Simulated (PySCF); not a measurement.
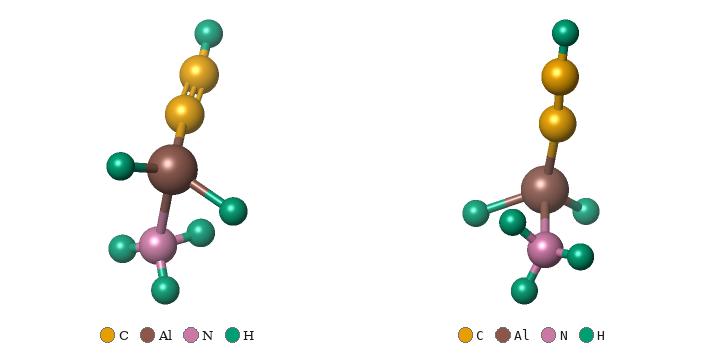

Both panels show the same species.

Geometry: a frame of a GFN2-xTB molecular-dynamics simulation, not a minimum.

Question: Count the atoms of each element.

Answer: C2H6AlN, 10 atoms: 2 carbon, 6 hydrogen, 1 aluminium and 1 nitrogen.

Question: What is its SMILES?

Answer: C#[C][AlH2-][NH3+]

Time and hardware: the PBE0/pcSseg-1 NMR shielding run behind this (10 atoms in its input) took 18 s (wall time) on one thread (processor not recorded).
